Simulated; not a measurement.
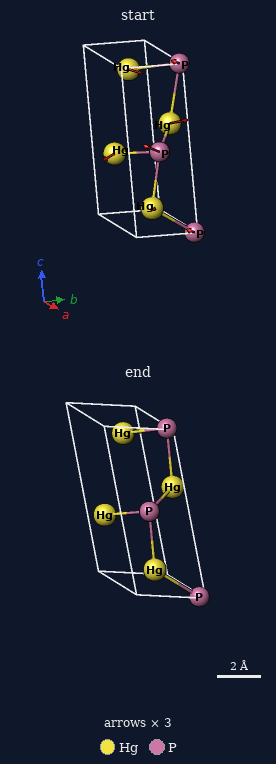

The structure of solid Hg$_{2}$P (a generated structure, set up in P1) (coarse preliminary run) before (top) and after (bottom) a relaxation, at one scale. The red arrows give the displacements (the part carried along by the change of the cell is left out), magnified 3 times.

A ball-and-stick model of the cell of the calculation, reduced to other axes, seen slightly off an axis. Lengths and directions refer to the drawn axes.

The calculation used DFT PBE, scalar-relativistic, plane waves, PAW. (plane-wave cutoff 420 eV; k-point mesh 6 × 6 × 6; occupations gaussian; smearing width 0.2 eV; no spin polarisation; cell and atoms relaxed; force threshold 0.025 eV/Å; at most 60 steps)

**Summarise the run.**

The run was cut off at its time limit before the relaxation converged, so the last structure is only a point on the way. The largest moves relative to the cell, 0.33 Å, are those of Hg and P atoms. Largest moves by element: P 0.33 Å, Hg 0.32 Å. The volume changes by −0.5 %, with a 4.676 → 4.400 Å (−5.9 %), b 4.733 → 4.952 Å (+4.6 %), c 8.021 → 8.126 Å (+1.3 %), α 92.2° → 102.3°, β 103.5° → 105.0°, γ 118.9° → 112.5°. Among the contacts that change: Hg–P 2.843 → 3.636 Å, Hg–P 2.919 → 3.565 Å, Hg–P 3.135 → 2.769 Å, Hg–P 2.937 → 2.599 Å. Among the angles between lasting bonds that change: Hg–P–Hg 113.6° → 129.6°, P–Hg–P 114.8° → 129.1°, Hg–P–Hg 110.5° → 96.4°. The space group stays P1 (No. 1). Over 7 geometry steps the energy falls by 44.1 meV per atom. The largest force component goes from 0.56 to 0.07 eV/Å. The pressure goes from −0.02 to 0.12 GPa.

The PBE cell relaxation behind this (6 atoms in its input) was stopped at its time limit after 5.6 min of wall time on one thread of Intel Xeon 6975P-C (Granite Rapids), with a peak memory of 0.87 GiB. Launch command: `dft run input.yaml --threads 1 --pin off --max-ram 2048MiB --backend cpu --events-out ev --progress --plain --runs-dir out`. The host was shared, so the time is rough. The program was a development build.
